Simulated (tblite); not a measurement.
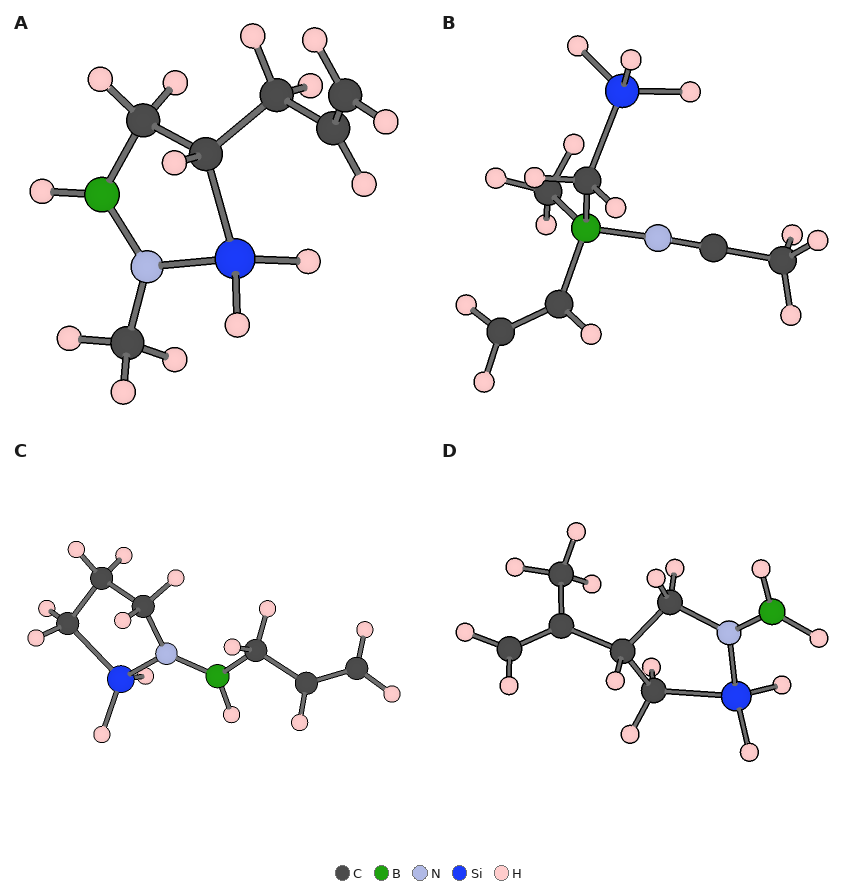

(Drawn from a calculation with tblite.)

Question: Which panel belongs to which SMILES?
(1) C=C[B@@-](C)(C[SiH3])[N+]#CC
(2) BN1C[C@@H](C(=C)C)C[SiH2]1
(3) C=CCBN1CCC[SiH2]1
(4) C=CC[C@H]1CBN(C)[SiH2]1

Answer: A is (4), B is (1), C is (3), D is (2).

Time and hardware: 4 timed runs behind this (inputs of 23 atoms) needed 1.9 to 2 s of wall time each, on one thread of Arm Neoverse N1. The hosts were shared, so the times are rough.
